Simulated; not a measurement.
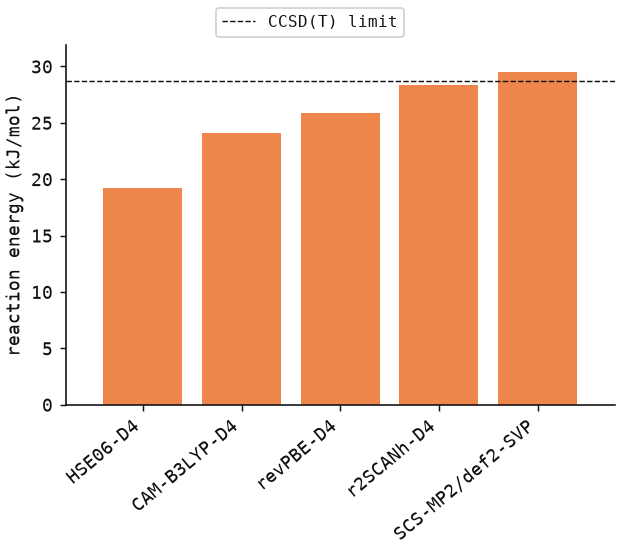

Electronic reaction energy of C₂H₆F₂GeO (CC[O][GeH]([F])[F]) + H₂ ([H][H]) → GeH₂F₂ ([F][GeH2][F]) + C₂H₆O (CCO) (SMILES in brackets) at several levels (functionals in def2-TZVPP unless a basis is named), isolated molecules at PBE0-D4 triple-zeta geometries, minima by their frequencies, no zero-point or thermal terms. The line is frozen-core CCSD(T) at the basis limit (MP2 extrapolated from triple and quadruple zeta, plus CCSD(T) less MP2 in a smaller set). The distance of SCS-MP2/def2-SVP to the limit includes basis error.

### Which level comes closest to the line (CCSD(T) limit), and which misses most?

Closest r2SCANh-D4 (28.3 kJ/mol), against 28.7 kJ/mol; farthest HSE06-D4 (19.2 kJ/mol).

### What range do the values span, the line included?

From 19.2 kJ/mol (HSE06-D4) to 29.5 kJ/mol (SCS-MP2/def2-SVP).

Known limits of this run: no scalar relativity up to krypton; outer-core shells are correlated without core-valence functions, which makes the correlated values less sure; one conformer of each flexible molecule.
